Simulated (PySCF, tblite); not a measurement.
# C6H11NO: Lewis adducts, NMR shifts, part 2 of 3

tblite 0.8.0 and PySCF 2.14.0. Atoms count from 0. The steps go on from the part before.

## (8) Geometry optimisation at PBE0-D3(BJ)/ma-def2-SVP

This step treats C6H12NO−, `C[C@@H]([O-])N1CCCC1`.

Job settings and geometry (Å):

```
{"job": {"xc": "PBE0", "basis": "ma-def2-SVP", "d3": "d3bj", "grid": 1, "kind": "geom"}, "charge": -1, "multiplicity": 1}
C      2.718375    -0.148796    -0.349173
C      1.561324     0.370029     0.568790
O      1.747381     1.514150     1.113408
N      0.323239     0.314616    -0.367000
C     -0.679071     1.277725     0.024525
C     -1.805179     0.487736     0.701700
C     -1.808673    -0.790905    -0.129583
C     -0.315941    -0.980040    -0.463801
H      3.633216    -0.221431     0.238086
H      2.869684     0.565881    -1.154099
H      2.481101    -1.125315    -0.771437
H     -0.169681     1.999884     0.675954
H     -1.069493     1.797753    -0.866115
H     -1.525437     0.264896     1.732345
H     -2.764926     1.009510     0.695510
H     -2.382981    -0.636418    -1.047374
H     -2.226913    -1.653033     0.395931
H     -0.191839    -1.399393    -1.474899
H      0.144737    -1.692003     0.243528
H      1.374739    -0.493016     1.330286
```

Output:

```text
step   0  E = -365.16345133  max force = 0.020479
step   1  E = -365.16589269  max force = 0.004756
step   2  E = -365.16597208  max force = 0.000777
step   3  E = -365.16598464  max force = 0.000302
optimisation converged
```

Run time: 72 s. Hardware: 1 thread of Arm Neoverse V1, shared host; peak memory 0.89 GiB.

Step by step:

```csv
step,energy from step 0 (eV),largest force component (eV/Å)
0,0.0000,1.0531
1,-0.0664,0.2446
2,-0.0686,0.0400
3,-0.0689,0.0155
```

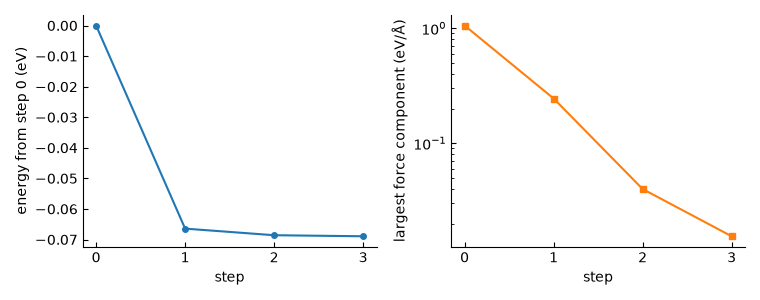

Energy and largest force along the relaxation.

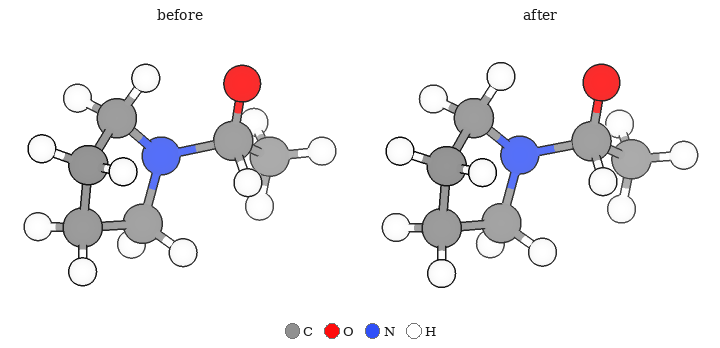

Before and after, at one scale.

Distances of close pairs at the start and the end, largest changes first:

```csv
bond,before (Å),after (Å),change (Å)
C1–O2,1.281,1.302,+0.021
C0–C1,1.565,1.547,-0.018
C0–H10,1.090,1.106,+0.016
C0–H9,1.087,1.103,+0.016
C0–H8,1.090,1.103,+0.013
C5–H13,1.091,1.104,+0.013
C1–H19,1.166,1.154,-0.012
C5–H14,1.092,1.104,+0.012
```

The next job starts from the end point, and lists it.

```csv
at the end point,value
point group (found at 0.08 Å tolerance),C1
"rotational constants (GHz, main isotopes)","3.835, 1.539, 1.227"
```

## (9) Single point (C6H12NO−): wB97X-D3(BJ)/ma-def2-SVP

Geometry: PBE0-D3(BJ)/ma-def2-SVP.

Job settings and geometry (Å):

```
{"job": {"kind": "sp", "xc": "wB97X", "basis": "ma-def2-SVP", "d3": "d3bj", "grid": 2}, "charge": -1, "multiplicity": 1}
C      2.717955    -0.190824    -0.230646
C      1.536535     0.380481     0.588824
O      1.759002     1.549503     1.116125
N      0.323937     0.348705    -0.368161
C     -0.702006     1.301897    -0.014072
C     -1.802682     0.481755     0.663264
C     -1.785510    -0.792235    -0.178522
C     -0.289924    -0.954165    -0.523525
H      3.595679    -0.291589     0.429226
H      2.957623     0.523954    -1.035337
H      2.499078    -1.176917    -0.682174
H     -0.222990     2.062737     0.627103
H     -1.118215     1.807409    -0.913793
H     -1.503786     0.258543     1.702028
H     -2.788542     0.978221     0.690006
H     -2.378514    -0.636834    -1.097683
H     -2.203042    -1.676653     0.333344
H     -0.160726    -1.379014    -1.540424
H      0.186766    -1.672932     0.178304
H      1.283168    -0.440126     1.359843
```

Output:

```text
coarse grid: 16104 points
cycle   1  E = -365.5019859042  dE =  1.255e+00  |g| = 9.160e-01  |ddm| = 5.083e+00
cycle   2  E = -365.2707711912  dE =  2.312e-01  |g| = 1.427e+00  |ddm| = 4.647e+01
cycle   3  E = -365.6926479143  dE = -4.219e-01  |g| = 1.140e-01  |ddm| = 4.321e+01
cycle   4  E = -365.6952258896  dE = -2.578e-03  |g| = 6.383e-02  |ddm| = 9.236e-01
cycle   5  E = -365.6961702111  dE = -9.443e-04  |g| = 1.226e-02  |ddm| = 5.337e-01
cycle   6  E = -365.6962220918  dE = -5.188e-05  |g| = 4.496e-03  |ddm| = 2.665e-01
cycle   7  E = -365.6962316234  dE = -9.532e-06  |g| = 1.025e-03  |ddm| = 1.209e-01
final grid: 153912 points
cycle   8  E = -365.7458006122  dE = -2.703e-05  |g| = 5.161e-03  |ddm| = 7.833e-02
cycle   9  E = -365.7457992355  dE =  1.377e-06  |g| = 6.127e-03  |ddm| = 3.503e-02
cycle  10  E = -365.7458062299  dE = -6.994e-06  |g| = 4.649e-04  |ddm| = 2.308e-02
cycle  11  E = -365.7458062973  dE = -6.744e-08  |g| = 2.550e-04  |ddm| = 5.672e-03
cycle  12  E = -365.7458063213  dE = -2.402e-08  |g| = 5.803e-05  |ddm| = 3.703e-03
cycle  13  E = -365.7458063238  dE = -2.494e-09  |g| = 3.147e-05  |ddm| = 1.455e-03
converged SCF energy = -365.7458063238
```

It took 15 s on 1 thread of Arm Neoverse V1, shared host; peak memory 1 GiB.

## (10) Single point (C6H12NO−): wB97X-D3(BJ)/ma-def2-SVP in dichloromethane

Geometry: PBE0-D3(BJ)/ma-def2-SVP.

Settings changed since step 9:

```diff
@@ -1,2 +1,2 @@
-{"job": {"kind": "sp", "xc": "wB97X", "basis": "ma-def2-SVP", "d3": "d3bj", "grid": 2}, "charge": -1, "multiplicity": 1}
+{"job": {"kind": "sp", "xc": "wB97X", "basis": "ma-def2-SVP", "d3": "d3bj", "grid": 2, "solvent": "dichloromethane"}, "charge": -1, "multiplicity": 1}
 C      2.717955    -0.190824    -0.230646
```

Output:

```text
final grid: 153912 points
cycle   1  E = -365.8346850009  dE = -4.677e-03  |g| = 4.638e-02  |ddm| = 1.798e+00
cycle   2  E = -365.8350845861  dE = -3.996e-04  |g| = 4.479e-02  |ddm| = 2.842e-01
cycle   3  E = -365.8354907102  dE = -4.061e-04  |g| = 7.440e-03  |ddm| = 1.288e-01
cycle   4  E = -365.8355262980  dE = -3.559e-05  |g| = 4.438e-03  |ddm| = 6.734e-02
cycle   5  E = -365.8355339289  dE = -7.631e-06  |g| = 9.804e-04  |ddm| = 2.605e-02
cycle   6  E = -365.8355344343  dE = -5.054e-07  |g| = 4.193e-04  |ddm| = 6.823e-03
cycle   7  E = -365.8355345324  dE = -9.810e-08  |g| = 1.316e-04  |ddm| = 3.966e-03
cycle   8  E = -365.8355345496  dE = -1.713e-08  |g| = 3.260e-05  |ddm| = 2.183e-03
cycle   9  E = -365.8355345506  dE = -1.015e-09  |g| = 1.543e-05  |ddm| = 5.271e-04
converged SCF energy = -365.8355345506
```

Wall time 17 s (1 thread of Arm Neoverse V1, shared host); peak memory 1.2 GiB.

## (11) Single point (C6H11NO): wB97X-D3(BJ)/ma-def2-SVP in dichloromethane

Geometry: PBE0-D3(BJ)/ma-def2-SVP.

Job settings and geometry (Å):

```
{"job": {"kind": "sp", "xc": "wB97X", "basis": "ma-def2-SVP", "d3": "d3bj", "grid": 2, "solvent": "dichloromethane"}, "charge": 0, "multiplicity": 1}
C      2.594915    -0.377345    -0.416117
C      1.615392     0.658721     0.084559
O      1.973445     1.767635     0.451646
N      0.305341     0.299176     0.094725
C     -0.712859     1.226039     0.571133
C     -1.964707     0.359471     0.664530
C     -1.748280    -0.681729    -0.431470
C     -0.253587    -0.973719    -0.334489
H      3.609338    -0.020159    -0.206103
H      2.488883    -0.514133    -1.503985
H      2.444259    -1.357617     0.059619
H     -0.406943     1.673283     1.528458
H     -0.836560     2.058300    -0.144636
H     -2.012010    -0.134247     1.649103
H     -2.890933     0.938026     0.540323
H     -1.977653    -0.245198    -1.417452
H     -2.364285    -1.584702    -0.314681
H      0.174719    -1.303676    -1.293214
H     -0.053704    -1.768585     0.409443
```

Output:

```text
final grid: 148544 points
cycle   1  E = -365.1811716183  dE = -1.555e-03  |g| = 3.945e-02  |ddm| = 5.481e-01
cycle   2  E = -365.1811918085  dE = -2.019e-05  |g| = 4.486e-02  |ddm| = 1.065e-01
cycle   3  E = -365.1815732435  dE = -3.814e-04  |g| = 5.607e-03  |ddm| = 6.548e-02
cycle   4  E = -365.1815919106  dE = -1.867e-05  |g| = 1.966e-03  |ddm| = 2.369e-02
cycle   5  E = -365.1815938851  dE = -1.974e-06  |g| = 6.947e-04  |ddm| = 6.264e-03
cycle   6  E = -365.1815941155  dE = -2.304e-07  |g| = 2.122e-04  |ddm| = 3.316e-03
cycle   7  E = -365.1815941411  dE = -2.563e-08  |g| = 1.060e-04  |ddm| = 1.522e-03
cycle   8  E = -365.1815941453  dE = -4.251e-09  |g| = 1.846e-05  |ddm| = 5.059e-04
converged SCF energy = -365.1815941453
```

Wall time 14 s (1 thread of Arm Neoverse V1, shared host); peak memory 1.2 GiB.

## (12) Lewis adducts: wB97X-D3(BJ)/ma-def2-SVP

This step combines the energies above: geometries from PBE0-D3(BJ)/ma-def2-SVP, zero-point and thermal terms from GFN2-xTB.

Settings changed since step 11:

```diff
@@ -1,2 +1,2 @@
-{"job": {"kind": "sp", "xc": "wB97X", "basis": "ma-def2-SVP", "d3": "d3bj", "grid": 2, "solvent": "dichloromethane"}, "charge": 0, "multiplicity": 1}
+{"job": {"kind": "la", "atoms": [1], "partners": ["H-", "OH-"], "geom": {"xc": "PBE0", "basis": "ma-def2-SVP", "d3": "d3bj", "grid": 1}, "level": {"xc": "wB97X", "basis": "ma-def2-SVP", "d3": "d3bj", "solvents": ["dichloromethane"]}}, "charge": 0, "multiplicity": 1}
 C      2.594915    -0.377345    -0.416117
```

Output (the driver's rows laid out field by field):

```text
Lewis adducts, wB97X-D3(BJ)/ma-def2-SVP // PBE0-D3(BJ)/ma-def2-SVP

row 1
  formula                 C6H12NO
  charge                  -1
  multiplicity            1
  smiles                  C[C@@H]([O-])N1CCCC1
  kept                    yes
  pieces                  1
  point_group             C1
  partner                 H-
  start_atom              1
  bound_to                1 C 1.154
  nearest                 1 C 1.154
  parent_bonds_kept       yes
  electronic              94.39
  enthalpy                83.54
  free_energy             51.28
  solution                dichloromethane -3.8
  partner_charge          -0.033
```

It took 4 min on 1 thread of Arm Neoverse V1, shared host.

Some single points behind these values are not shown above.

Energy given off on binding (kJ/mol, gas phase, 298 K for the thermal columns):

```csv
partner,nearest atom,electronic,enthalpy,free energy
H-,"C1, 1.15 Å",94.4,83.5,51.3
```

Enthalpies in a continuum (kJ/mol, same sign): dichloromethane: H- -3.8.

## (13) NMR shifts: GIAO PBE0/pcSseg-1

Settings changed since step 12:

```diff
@@ -1,2 +1,2 @@
-{"job": {"kind": "la", "atoms": [1], "partners": ["H-", "OH-"], "geom": {"xc": "PBE0", "basis": "ma-def2-SVP", "d3": "d3bj", "grid": 1}, "level": {"xc": "wB97X", "basis": "ma-def2-SVP", "d3": "d3bj", "solvents": ["dichloromethane"]}}, "charge": 0, "multiplicity": 1}
+{"job": {"kind": "nmr", "xc": "PBE0", "basis": "pcSseg-1", "pop": false}, "charge": 0, "multiplicity": 1}
 C      2.594915    -0.377345    -0.416117
```

Level: GIAO PBE0/pcSseg-1 NMR shielding, non-relativistic, gas phase.

Output:

```text
coarse grid: 15488 points
cycle   1  E = -364.5805207783  dE =  1.155e+00  |g| = 8.540e-01  |ddm| = 3.789e+00
cycle   2  E = -364.0725526012  dE =  5.080e-01  |g| = 1.808e+00  |ddm| = 2.667e+00
cycle   3  E = -364.7218068047  dE = -6.493e-01  |g| = 1.963e-01  |ddm| = 2.099e+00
cycle   4  E = -364.7294943681  dE = -7.688e-03  |g| = 8.653e-02  |ddm| = 2.245e-01
cycle   5  E = -364.7310306490  dE = -1.536e-03  |g| = 2.380e-02  |ddm| = 7.362e-02
cycle   6  E = -364.7311452331  dE = -1.146e-04  |g| = 6.534e-03  |ddm| = 1.967e-02
cycle   7  E = -364.7311539000  dE = -8.667e-06  |g| = 1.284e-03  |ddm| = 4.949e-03
final grid: 148544 points
cycle   8  E = -364.7894926884  dE = -3.666e-05  |g| = 1.383e-02  |ddm| = 3.510e-02
cycle   9  E = -364.7894002932  dE =  9.240e-05  |g| = 2.575e-02  |ddm| = 3.030e-02
cycle  10  E = -364.7895315728  dE = -1.313e-04  |g| = 3.281e-03  |ddm| = 2.131e-02
cycle  11  E = -364.7895338001  dE = -2.227e-06  |g| = 2.654e-04  |ddm| = 2.476e-03
cycle  12  E = -364.7895338134  dE = -1.328e-08  |g| = 1.099e-04  |ddm| = 3.851e-04
cycle  13  E = -364.7895338160  dE = -2.610e-09  |g| = 3.183e-05  |ddm| = 1.401e-04
cycle  14  E = -364.7895338162  dE = -2.273e-10  |g| = 5.846e-06  |ddm| = 3.436e-05
converged SCF energy = -364.7895338162

GIAO shielding tensors (ppm)
atom      isotropic    diamagn.    paramagn.     s11        s22        s33       span
  0 C      160.639     250.897     -90.257    139.215    155.514    187.189     47.974
  1 C       15.713     245.148    -229.435    -69.354     24.737     91.757    161.111
  2 O     -119.447     400.997    -520.444   -439.102   -211.240    292.000    731.102
  3 N      123.379     335.355    -211.976     19.461    102.055    248.620    229.159
  4 C      137.376     243.101    -105.725    116.152    134.010    161.965     45.813
  5 C      157.022     250.901     -93.878    137.982    165.082    168.002     30.020
  6 C      155.020     249.639     -94.619    132.434    165.258    167.368     34.934
  7 C      135.977     245.922    -109.945    110.993    135.936    161.003     50.010
  8 H       29.421      27.148       2.273     25.271     27.748     35.243      9.972
  9 H       29.329      29.433      -0.104     25.603     28.634     33.749      8.146
 10 H       29.454      30.230      -0.776     25.241     29.880     33.241      8.000
 11 H       27.716      30.435      -2.719     23.005     26.853     33.290     10.285
 12 H       28.215      30.611      -2.397     23.367     26.448     34.829     11.462
 13 H       29.642      30.771      -1.129     25.198     27.351     36.377     11.179
 14 H       29.489      29.179       0.309     25.090     26.586     36.790     11.701
 15 H       29.505      30.848      -1.343     24.968     27.532     36.014     11.046
 16 H       29.493      29.500      -0.007     24.980     26.743     36.755     11.775
 17 H       28.132      31.960      -3.828     23.475     28.043     32.879      9.404
 18 H       28.187      31.602      -3.414     23.458     26.887     34.217     10.759
```

Wall time 24 s (1 thread of Arm Neoverse V1, shared host); peak memory 1 GiB.

No reference compound was run at this level, so shieldings alone are listed. Atoms listed in one row are averaged.

```csv
atoms,environment,σ (ppm)
C1,amide carbonyl carbon,15.7
C7,sp3 CH2 bonded to N,136.0
C4,sp3 CH2 bonded to N,137.4
C6,sp3 CH2 in a ring,155.0
C5,sp3 CH2 in a ring,157.0
C0,methyl carbon α to a carbonyl,160.6
"H11, H12",hydrogen on an sp3 CH2 bonded to N,27.97
"H17, H18",hydrogen on an sp3 CH2 bonded to N,28.16
"H8, H9, H10",hydrogen on a methyl carbon α to a carbonyl,29.40
"H15, H16",hydrogen on an sp3 CH2 in a ring,29.50
"H13, H14",hydrogen on an sp3 CH2 in a ring,29.57
O2,amide-type carbonyl oxygen,-119.4
N3,amide-type nitrogen,123.4
```

Ring of atoms N3, C4, C5, C6, C7: NICS(0) -7.1, NICS(1) -3.4, NICS(1)zz -3.5 ppm (means of both faces).

## (14) NMR shifts (C6H12NO−): GIAO PBE0/pcSseg-1

Job settings and geometry (Å):

```
{"job": {"kind": "nmr", "xc": "PBE0", "basis": "pcSseg-1", "pop": false}, "charge": -1, "multiplicity": 1}
C      2.717955    -0.190824    -0.230646
C      1.536535     0.380481     0.588824
O      1.759002     1.549503     1.116125
N      0.323937     0.348705    -0.368161
C     -0.702006     1.301897    -0.014072
C     -1.802682     0.481755     0.663264
C     -1.785510    -0.792235    -0.178522
C     -0.289924    -0.954165    -0.523525
H      3.595679    -0.291589     0.429226
H      2.957623     0.523954    -1.035337
H      2.499078    -1.176917    -0.682174
H     -0.222990     2.062737     0.627103
H     -1.118215     1.807409    -0.913793
H     -1.503786     0.258543     1.702028
H     -2.788542     0.978221     0.690006
H     -2.378514    -0.636834    -1.097683
H     -2.203042    -1.676653     0.333344
H     -0.160726    -1.379014    -1.540424
H      0.186766    -1.672932     0.178304
H      1.283168    -0.440126     1.359843
```

Method: GIAO PBE0/pcSseg-1 NMR shielding, non-relativistic, gas phase.

Output:

```text
coarse grid: 16104 points
cycle   1  E = -365.0704965236  dE =  9.487e-01  |g| = 9.868e-01  |ddm| = 3.849e+00
cycle   2  E = -360.6313700626  dE =  4.439e+00  |g| = 3.238e+00  |ddm| = 1.590e+01
cycle   3  E = -365.2036703389  dE = -4.572e+00  |g| = 5.581e-01  |ddm| = 1.586e+01
cycle   4  E = -365.2774933019  dE = -7.382e-02  |g| = 2.326e-01  |ddm| = 8.495e-01
cycle   5  E = -365.2903067759  dE = -1.281e-02  |g| = 6.998e-02  |ddm| = 3.659e-01
cycle   6  E = -365.2910136760  dE = -7.069e-04  |g| = 3.901e-02  |ddm| = 1.126e-01
cycle   7  E = -365.2913290003  dE = -3.153e-04  |g| = 6.082e-03  |ddm| = 4.632e-02
cycle   8  E = -365.2913360875  dE = -7.087e-06  |g| = 2.508e-03  |ddm| = 8.797e-03
final grid: 153912 points
cycle   9  E = -365.3501170227  dE = -2.640e-05  |g| = 1.358e-02  |ddm| = 3.530e-02
cycle  10  E = -365.3500473107  dE =  6.971e-05  |g| = 2.334e-02  |ddm| = 3.873e-02
cycle  11  E = -365.3501539088  dE = -1.066e-04  |g| = 2.301e-03  |ddm| = 2.810e-02
cycle  12  E = -365.3501550748  dE = -1.166e-06  |g| = 1.903e-04  |ddm| = 2.981e-03
cycle  13  E = -365.3501550829  dE = -8.090e-09  |g| = 5.681e-05  |ddm| = 2.951e-04
cycle  14  E = -365.3501550834  dE = -5.979e-10  |g| = 2.623e-05  |ddm| = 8.998e-05
converged SCF energy = -365.3501550834

GIAO shielding tensors (ppm)
atom      isotropic    diamagn.    paramagn.     s11        s22        s33       span
  0 C      150.748     249.445     -98.697    132.070    138.118    182.056     49.986
  1 C       79.253     233.019    -153.766     33.514     75.289    128.954     95.440
  2 O      150.330     398.309    -247.979    -16.789    189.747    278.031    294.821
  3 N      167.232     326.744    -159.512    108.349    140.433    252.914    144.565
  4 C      135.380     244.119    -108.738    100.020    141.642    164.479     64.459
  5 C      157.611     248.734     -91.123    137.364    164.024    171.443     34.079
  6 C      151.208     249.895     -98.687    122.887    161.770    168.968     46.081
  7 C      131.158     243.623    -112.465    101.981    124.992    166.500     64.519
  8 H       30.661      29.913       0.747     27.768     28.275     35.939      8.171
  9 H       30.969      30.542       0.427     28.233     30.161     34.512      6.279
 10 H       30.412      31.626      -1.214     25.796     30.588     34.851      9.054
 11 H       25.511      30.048      -4.537     20.019     26.220     30.296     10.277
 12 H       29.483      30.824      -1.341     22.886     28.139     37.423     14.536
 13 H       30.383      30.918      -0.535     26.155     28.449     36.546     10.391
 14 H       30.805      30.215       0.590     26.244     28.184     37.987     11.743
 15 H       30.136      31.286      -1.150     25.099     28.350     36.959     11.859
 16 H       29.752      30.583      -0.831     25.298     27.339     36.619     11.321
 17 H       28.584      30.760      -2.176     23.229     27.538     34.984     11.755
 18 H       28.605      31.099      -2.494     23.535     28.938     33.342      9.808
 19 H       26.116      29.762      -3.646     23.293     25.770     29.285      5.992
```

Run time: 25 s. Hardware: 1 thread of Arm Neoverse V1, shared host; peak memory 1 GiB.

No reference compound was run at this level, so shieldings alone are listed. Atoms listed in one row are averaged.

```csv
atoms,environment,σ (ppm)
C1,"carbon bonded to C, N, O, H",79.3
"C4, C7","carbon bonded to C, N, 2 H",133.3
C0,"carbon bonded to C, 3 H",150.7
"C5, C6","carbon bonded to 2 C, 2 H",154.4
H19,"hydrogen on a carbon bonded to C, N, O",26.12
"H11, H17","hydrogen on a carbon bonded to C, N",27.05
"H12, H18","hydrogen on a carbon bonded to C, N",29.04
"H13, H15",hydrogen on a carbon bonded to 2 C,30.26
"H14, H16",hydrogen on a carbon bonded to 2 C,30.28
"H8, H9, H10",hydrogen on a carbon bonded to C,30.68
O2,oxygen bonded to C,150.3
N3,nitrogen bonded to 3 C,167.2
```

Ring of atoms N3, C4, C5, C6, C7: NICS(0) -7.2, NICS(1) -4.1, NICS(1)zz -4.8 ppm (means of both faces; NICS(1) differs between them: -5.2 and -3.0).

## (15) Spectra of the species

Job settings and geometry (Å):

```
{"job": {"kind": "la", "atoms": [1], "partners": ["H-", "OH-"], "geom": {"xc": "PBE0", "basis": "ma-def2-SVP", "d3": "d3bj", "grid": 1}, "level": {"xc": "wB97X", "basis": "ma-def2-SVP", "d3": "d3bj", "solvents": ["dichloromethane"]}, "spectra": true}, "charge": 0, "multiplicity": 1}
C      2.594915    -0.377345    -0.416117
C      1.615392     0.658721     0.084559
O      1.973445     1.767635     0.451646
N      0.305341     0.299176     0.094725
C     -0.712859     1.226039     0.571133
C     -1.964707     0.359471     0.664530
C     -1.748280    -0.681729    -0.431470
C     -0.253587    -0.973719    -0.334489
H      3.609338    -0.020159    -0.206103
H      2.488883    -0.514133    -1.503985
H      2.444259    -1.357617     0.059619
H     -0.406943     1.673283     1.528458
H     -0.836560     2.058300    -0.144636
H     -2.012010    -0.134247     1.649103
H     -2.890933     0.938026     0.540323
H     -1.977653    -0.245198    -1.417452
H     -2.364285    -1.584702    -0.314681
H      0.174719    -1.303676    -1.293214
H     -0.053704    -1.768585     0.409443
```

Output:

```text
nmr CC(=O)N1CCCC1 +0: GIAO PBE0/pcSseg-1 NMR shielding, non-relativistic, gas phase
nmr C[C@@H]([O-])N1CCCC1 -1: GIAO PBE0/pcSseg-1 NMR shielding, non-relativistic, gas phase
```

Wall time 49 s (1 thread of Arm Neoverse V1, shared host); peak memory 1 GiB.

This step only lists the spectra that were run on the species above.

## (16) Single point (C6H11NO): wB97X-D3(BJ)/3-21G

Geometry: PBE0-D3(BJ)/ma-def2-SVP.

Settings changed since step 15:

```diff
@@ -1,2 +1,2 @@
-{"job": {"kind": "la", "atoms": [1], "partners": ["H-", "OH-"], "geom": {"xc": "PBE0", "basis": "ma-def2-SVP", "d3": "d3bj", "grid": 1}, "level": {"xc": "wB97X", "basis": "ma-def2-SVP", "d3": "d3bj", "solvents": ["dichloromethane"]}, "spectra": true}, "charge": 0, "multiplicity": 1}
+{"job": {"kind": "sp", "xc": "wB97X", "basis": "3-21G", "d3": "d3bj", "grid": 2}, "charge": 0, "multiplicity": 1}
 C      2.594915    -0.377345    -0.416117
```

Output:

```text
coarse grid: 15488 points
cycle   1  E = -363.2254088173  dE =  1.508e+00  |g| = 8.575e-01  |ddm| = 4.133e+00
cycle   2  E = -363.0860934165  dE =  1.393e-01  |g| = 1.298e+00  |ddm| = 2.490e+00
cycle   3  E = -363.3909598673  dE = -3.049e-01  |g| = 6.185e-02  |ddm| = 1.546e+00
cycle   4  E = -363.3917405114  dE = -7.806e-04  |g| = 4.598e-02  |ddm| = 9.901e-02
cycle   5  E = -363.3921718589  dE = -4.313e-04  |g| = 7.463e-03  |ddm| = 4.951e-02
cycle   6  E = -363.3921944360  dE = -2.258e-05  |g| = 3.512e-03  |ddm| = 2.148e-02
cycle   7  E = -363.3921990755  dE = -4.639e-06  |g| = 7.878e-04  |ddm| = 9.306e-03
final grid: 148544 points
cycle   8  E = -363.4094421778  dE = -2.835e-05  |g| = 5.915e-03  |ddm| = 1.711e-02
cycle   9  E = -363.4094405457  dE =  1.632e-06  |g| = 7.200e-03  |ddm| = 1.248e-02
cycle  10  E = -363.4094500035  dE = -9.458e-06  |g| = 7.478e-04  |ddm| = 7.535e-03
cycle  11  E = -363.4094501276  dE = -1.241e-07  |g| = 1.906e-04  |ddm| = 7.967e-04
cycle  12  E = -363.4094501433  dE = -1.569e-08  |g| = 4.257e-05  |ddm| = 5.212e-04
cycle  13  E = -363.4094501442  dE = -8.607e-10  |g| = 2.020e-05  |ddm| = 1.085e-04
converged SCF energy = -363.4094501442
```

Run time: 4.6 s. Hardware: 1 thread of Arm Neoverse V1, shared host; peak memory 0.65 GiB.

Energy -363.409450 Eh. This run belongs to a set with a faulty input, which the set's summary names.

(Part 2 of 3 ends here.)
